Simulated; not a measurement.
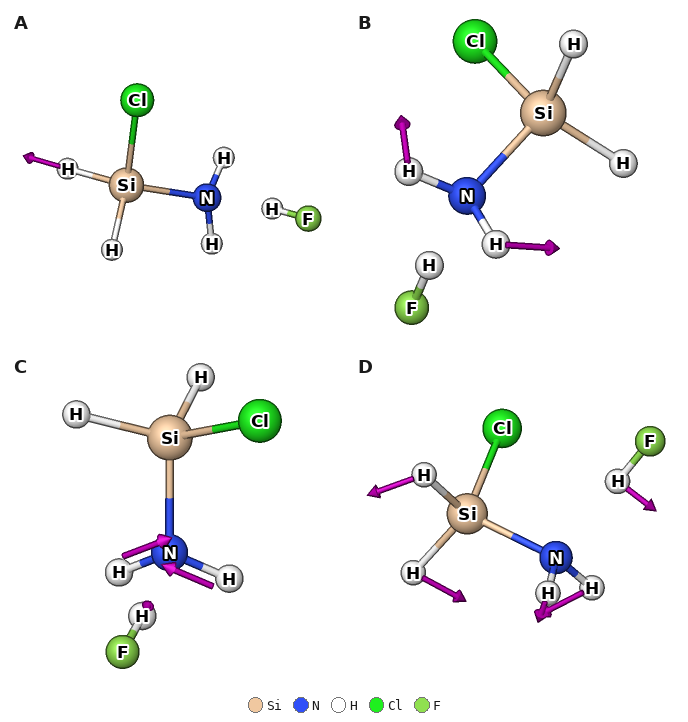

4 normal modes of one molecule or complex, as arrows. Harmonic vibrations computed with RKS PBE0-D4/def2-TZVP at a stationary point of the same level.

**Match the panels to the wavenumbers 571 cm⁻¹, 1580 cm⁻¹, 2238 cm⁻¹, 3543 cm⁻¹.**

A: 2238 cm⁻¹, Si–H stretching
B: 1580 cm⁻¹, H–N–H bending
C: 3543 cm⁻¹, in-phase stretching of 2 N–H bonds
D: 571 cm⁻¹, angle bending

Time and hardware: the PBE0-D4/def2-TZVP vibrational analysis behind this (9 atoms in its input) took 78 s (wall time) on 4 threads of Arm Neoverse V1. The host was shared, and the program was a development build.
